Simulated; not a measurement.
**Geometry relaxation of C$_{7}$H$_{5}$O$_{2}$Ru (part 2 of 2)**

C$_{7}$H$_{5}$O$_{2}$Ru (RuCp(CO)2), multiplicity 4; UKS PBE-D4/def2-SVP. The geometry: PBE-D4/def2-SVP start.

Geometry of the input (Å):
```
Ru 0.0966  -0.2796  -0.8418
C  1.2183  -0.0873  1.1287
C  0.3411  -1.2131  1.2583
C  -1.0051  -0.7503  1.0929
C  -0.9651  0.6825  0.9023
C  0.4060  1.0914  0.9244
H  2.3112  -0.1080  1.2136
H  0.6491  -2.2539  1.4182
H  -1.9103  -1.3667  1.1457
H  -1.8329  1.3413  0.7788
H  0.7745  2.1189  0.8208
C  1.2977  0.4481  -2.0710
O  2.0525  0.9661  -2.7957
C  -1.2700  -0.3108  -2.1123
O  -2.1636  -0.2786  -2.8630
```

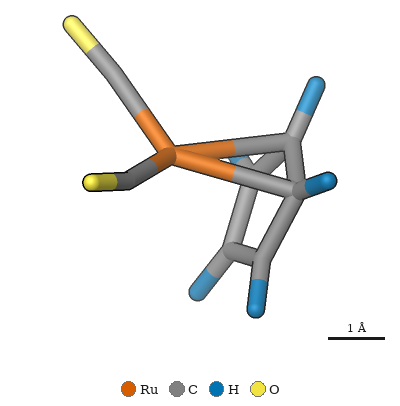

The geometry at step 5 of the log (stick view, seen at a tilt).

Trajectory as extended XYZ (Å, eV, eV/Å), 9 frames, from step=1 to step=9:
```
15
Properties=species:S:1:pos:R:3:forces:R:3 step=1 energy=-13994.43968
Ru    0.0966   -0.2796   -0.8418   -0.3649   1.3235  -3.3102
C     1.2183   -0.0873    1.1287    0.1540   0.7536   1.2928
C     0.3411   -1.2131    1.2583   -0.0237   0.0790  -0.1645
C    -1.0051   -0.7503    1.0929   -0.5715   0.5287   1.2743
C    -0.9651    0.6825    0.9023   -0.7956  -1.1132   0.7269
C     0.4060    1.0914    0.9244    1.2570  -0.5045   0.7779
H     2.3112   -0.1080    1.2136   -0.0344   0.0119  -0.0570
H     0.6491   -2.2539    1.4182    0.0056  -0.0201   0.0045
H    -1.9103   -1.3667    1.1457    0.0246   0.0296  -0.0566
H    -1.8329    1.3413    0.7788   -0.0520  -0.0597  -0.0995
H     0.7745    2.1189    0.8208    0.0801  -0.0202  -0.0984
C     1.2977    0.4481   -2.0710    3.0566  -0.0637   1.1470
O     2.0525    0.9661   -2.7957   -0.3676   0.3141  -1.2578
C    -1.2700   -0.3108   -2.1123   -2.5488  -1.7452   1.0539
O    -2.1636   -0.2786   -2.8630    0.1806   0.4862  -1.2333
15
Properties=species:S:1:pos:R:3:forces:R:3 step=2 energy=-13995.75437
Ru    0.0557   -0.1372   -0.9447   -0.1735   0.6871  -1.4411
C     1.2172   -0.0704    1.1981    0.0065   0.0208   0.1023
C     0.3411   -1.2101    1.2043   -0.0661   0.2096   0.3614
C    -1.0152   -0.7362    1.1614   -0.0213   0.0134   0.0974
C    -0.9730    0.6804    0.9735   -0.1878  -0.3210   0.0378
C     0.4119    1.0934    0.9970    0.3322  -0.1679   0.0361
H     2.3128   -0.1009    1.2352   -0.0208   0.0168   0.0039
H     0.6505   -2.2545    1.3459   -0.0031   0.0125  -0.0727
H    -1.9159   -1.3618    1.1664    0.0085   0.0251   0.0033
H    -1.8418    1.3311    0.8115   -0.0001   0.0265   0.1436
H     0.7869    2.1150    0.8546   -0.0186   0.0209   0.1444
C     1.4930    0.4734   -2.0709    0.6959  -0.0323   0.1680
O     2.2087    0.9504   -2.8715   -0.5026  -0.2041   0.1289
C    -1.4475   -0.3971   -2.1180   -0.5705  -0.4057   0.1479
O    -2.2841   -0.3754   -2.9429    0.5213   0.0982   0.1386
15
Properties=species:S:1:pos:R:3:forces:R:3 step=3 energy=-13995.83992
Ru    0.0221   -0.0264   -0.9927   -0.0085   0.0804  -0.2031
C     1.2182   -0.0613    1.1899   -0.1278  -0.1209   0.0197
C     0.3363   -1.1950    1.1949    0.0167  -0.0123   0.0260
C    -1.0210   -0.7272    1.1540    0.1636  -0.0129   0.0183
C    -0.9780    0.6912    1.0203   -0.1985   0.1856   0.0647
C     0.4114    1.1042    1.0420    0.0550   0.2629   0.0588
H     2.3138   -0.0940    1.2201   -0.0113   0.0026   0.0108
H     0.6476   -2.2461    1.2813   -0.0133   0.0460  -0.0438
H    -1.9213   -1.3531    1.1536    0.0073   0.0077   0.0103
H    -1.8534    1.3627    0.9776    0.1965  -0.1283  -0.0037
H     0.7787    2.1451    1.0178   -0.0927  -0.2102  -0.0057
C     1.5293    0.4885   -2.0800    0.4121   0.2369  -1.1402
O     2.2192    0.8179   -2.9860   -0.7589  -0.3877   1.1684
C    -1.4928   -0.4022   -2.1246   -0.6242  -0.0820  -1.4566
O    -2.2100   -0.5042   -3.0683    0.9839   0.1319   1.4761
15
Properties=species:S:1:pos:R:3:forces:R:3 step=4 energy=-13995.88583
Ru    0.0182   -0.0139   -0.9929    0.0347  -0.0684  -0.1670
C     1.2146   -0.0581    1.1993   -0.0391  -0.0227  -0.0306
C     0.3363   -1.1926    1.1884   -0.0053   0.0287   0.0460
C    -1.0195   -0.7233    1.1627    0.0435   0.0069  -0.0284
C    -0.9795    0.6960    1.0347   -0.0895   0.0047   0.0548
C     0.4088    1.1092    1.0563    0.0684   0.0548   0.0637
H     2.3100   -0.0901    1.2305   -0.0005   0.0053  -0.0037
H     0.6486   -2.2445    1.2474   -0.0077   0.0241  -0.0005
H    -1.9195   -1.3492    1.1620   -0.0024   0.0043  -0.0028
H    -1.8511    1.3634    0.9908    0.0454  -0.0202   0.0086
H     0.7744    2.1449    1.0318   -0.0266  -0.0412   0.0077
C     1.5088    0.4754   -2.1014   -0.1065   0.0267  -0.0761
O     2.1997    0.7936   -2.9922   -0.0362  -0.0536   0.1083
C    -1.4670   -0.4041   -2.1474    0.0512   0.0711  -0.1262
O    -2.1826   -0.5069   -3.0698    0.0707  -0.0205   0.1462
15
Properties=species:S:1:pos:R:3:forces:R:3 step=5 energy=-13995.88990
Ru    0.0177   -0.0114   -0.9958   -0.0103   0.0509  -0.1074
C     1.2140   -0.0561    1.1976   -0.0277   0.0318   0.0198
C     0.3358   -1.1896    1.1913    0.0021  -0.0111  -0.0518
C    -1.0196   -0.7217    1.1608    0.0058   0.0355   0.0193
C    -0.9809    0.6985    1.0473   -0.0295  -0.0513   0.0401
C     0.4075    1.1122    1.0699    0.0541  -0.0262   0.0416
H     2.3095   -0.0875    1.2243   -0.0011   0.0026   0.0051
H     0.6484   -2.2412    1.2435   -0.0016   0.0038   0.0038
H    -1.9194   -1.3479    1.1557   -0.0003   0.0023   0.0050
H    -1.8509    1.3657    1.0121   -0.0013   0.0084  -0.0089
H     0.7710    2.1471    1.0548   -0.0030   0.0072  -0.0103
C     1.4952    0.4784   -2.1127   -0.0763  -0.0584   0.0775
O     2.1916    0.7678   -3.0067    0.0476   0.0202  -0.0537
C    -1.4560   -0.3948   -2.1599    0.1150  -0.0010   0.0992
O    -2.1640   -0.5194   -3.0822   -0.0735  -0.0146  -0.0794
15
Properties=species:S:1:pos:R:3:forces:R:3 step=6 energy=-13995.89141
Ru    0.0149   -0.0004   -1.0001    0.0029  -0.0247  -0.0215
C     1.2128   -0.0536    1.1995   -0.0021   0.0513  -0.0107
C     0.3354   -1.1874    1.1812    0.0025  -0.0133  -0.0201
C    -1.0198   -0.7194    1.1621   -0.0245   0.0403  -0.0113
C    -0.9821    0.7010    1.0595   -0.0088  -0.0461   0.0216
C     0.4066    1.1150    1.0825    0.0333  -0.0352   0.0217
H     2.3083   -0.0846    1.2261    0.0013  -0.0001  -0.0008
H     0.6483   -2.2390    1.2257    0.0010  -0.0032   0.0015
H    -1.9197   -1.3453    1.1565   -0.0008  -0.0007  -0.0010
H    -1.8515    1.3688    1.0286   -0.0124   0.0112  -0.0033
H     0.7690    2.1501    1.0714    0.0042   0.0156  -0.0033
C     1.4908    0.4743   -2.1197   -0.0072   0.0043   0.0412
O     2.1916    0.7494   -3.0156    0.0196   0.0005  -0.0286
C    -1.4495   -0.3953   -2.1673    0.0256   0.0160   0.0639
O    -2.1551   -0.5337   -3.0901   -0.0343  -0.0158  -0.0493
15
Properties=species:S:1:pos:R:3:forces:R:3 step=7 energy=-13995.89208
Ru    0.0139    0.0040   -1.0010   -0.0015  -0.0199   0.0213
C     1.2123   -0.0509    1.1965    0.0008   0.0342  -0.0088
C     0.3349   -1.1851    1.1706    0.0043  -0.0133  -0.0150
C    -1.0208   -0.7169    1.1586   -0.0185   0.0290  -0.0087
C    -0.9833    0.7034    1.0676    0.0016  -0.0196   0.0091
C     0.4060    1.1176    1.0907    0.0082  -0.0189   0.0093
H     2.3079   -0.0816    1.2208    0.0003  -0.0022  -0.0004
H     0.6480   -2.2370    1.2083    0.0009  -0.0021   0.0003
H    -1.9207   -1.3429    1.1504    0.0010  -0.0018  -0.0003
H    -1.8526    1.3719    1.0400   -0.0056   0.0041  -0.0004
H     0.7677    2.1533    1.0828    0.0022   0.0064   0.0003
C     1.4919    0.4736   -2.1178    0.0283   0.0121  -0.0130
O     2.1980    0.7351   -3.0142   -0.0059  -0.0050   0.0079
C    -1.4496   -0.3956   -2.1652   -0.0221   0.0000  -0.0104
O    -2.1535   -0.5490   -3.0880    0.0060  -0.0030   0.0088
15
Properties=species:S:1:pos:R:3:forces:R:3 step=8 energy=-13995.89251
Ru    0.0132    0.0074   -1.0005   -0.0016  -0.0068   0.0165
C     1.2114   -0.0467    1.1911    0.0013   0.0071  -0.0001
C     0.3342   -1.1817    1.1544    0.0017  -0.0013  -0.0028
C    -1.0222   -0.7130    1.1530   -0.0058   0.0073  -0.0022
C    -0.9849    0.7073    1.0776    0.0097   0.0026   0.0019
C     0.4047    1.1217    1.1010   -0.0104  -0.0036  -0.0019
H     2.3071   -0.0773    1.2127   -0.0005  -0.0030  -0.0007
H     0.6475   -2.2339    1.1829   -0.0003   0.0018  -0.0011
H    -1.9222   -1.3389    1.1420    0.0019  -0.0022  -0.0009
H    -1.8542    1.3765    1.0559    0.0001  -0.0022   0.0006
H     0.7657    2.1578    1.0995    0.0010  -0.0016   0.0006
C     1.4958    0.4707   -2.1147    0.0276   0.0097  -0.0302
O     2.2085    0.7182   -3.0102   -0.0188  -0.0066   0.0251
C    -1.4509   -0.3988   -2.1618   -0.0276  -0.0067  -0.0372
O    -2.1536   -0.5694   -3.0829    0.0215   0.0055   0.0324
15
Properties=species:S:1:pos:R:3:forces:R:3 step=9 energy=-13995.89255
Ru    0.0133    0.0068   -1.0000   -0.0011  -0.0003   0.0030
C     1.2112   -0.0456    1.1904    0.0033   0.0011  -0.0022
C     0.3341   -1.1807    1.1512    0.0009  -0.0017  -0.0002
C    -1.0225   -0.7120    1.1518   -0.0030   0.0004   0.0003
C    -0.9852    0.7082    1.0797    0.0034   0.0031  -0.0032
C     0.4042    1.1226    1.1026   -0.0056   0.0010   0.0018
H     2.3068   -0.0764    1.2111   -0.0003  -0.0017   0.0000
H     0.6475   -2.2329    1.1772   -0.0002   0.0009   0.0003
H    -1.9222   -1.3382    1.1395    0.0012  -0.0012   0.0006
H    -1.8545    1.3773    1.0591   -0.0003  -0.0011   0.0001
H     0.7652    2.1587    1.1020    0.0007  -0.0006   0.0008
C     1.4973    0.4695   -2.1138    0.0049   0.0006  -0.0067
O     2.2110    0.7154   -3.0085   -0.0042  -0.0011   0.0062
C    -1.4514   -0.4004   -2.1610   -0.0037  -0.0001  -0.0096
O    -2.1547   -0.5723   -3.0810    0.0041   0.0007   0.0088
```

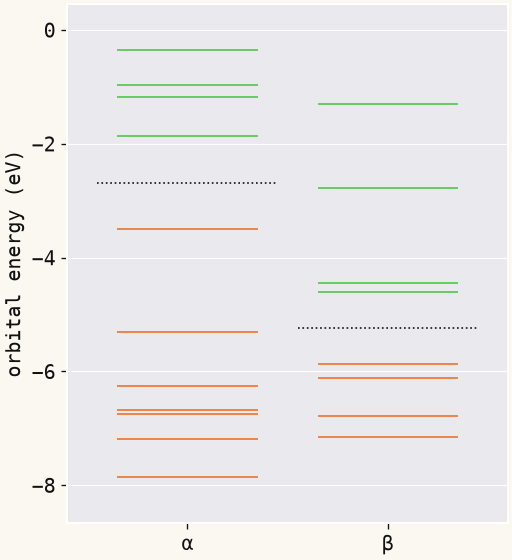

Orbital energies near the frontier for α and β spins; the dotted line parts filled from empty levels, and levels within 0.02 eV of each other stand side by side. α: highest filled −3.50 eV, lowest empty −1.87 eV, 1.63 eV apart; β: highest filled −5.88 eV, lowest empty −4.61 eV, 1.27 eV apart.

Summary:

```json
{"quantity": "outcome", "value": "converged"}
{"quantity": "total energy", "value": "−13995.8926 eV"}
{"quantity": "mean-field energy", "value": "−13995.3781 eV"}
{"quantity": "dispersion energy", "value": "−0.5146 eV"}
{"quantity": "⟨S²⟩", "value": "3.756"}
{"quantity": "HOMO (either spin)", "value": "−3.50 eV"}
{"quantity": "LUMO (either spin)", "value": "−4.61 eV"}
{"quantity": "largest force (length of the vector) at the end", "value": "0.010 eV/Å"}
{"quantity": "dipole moment", "value": "3.18 D"}
{"quantity": "hardware", "value": "4 threads of Arm Neoverse V2, 23 GiB of memory available, shared host"}
{"quantity": "wall time", "value": "40 s (CPU time 2.5 min)"}
{"quantity": "peak memory", "value": "0.3 GiB"}
```
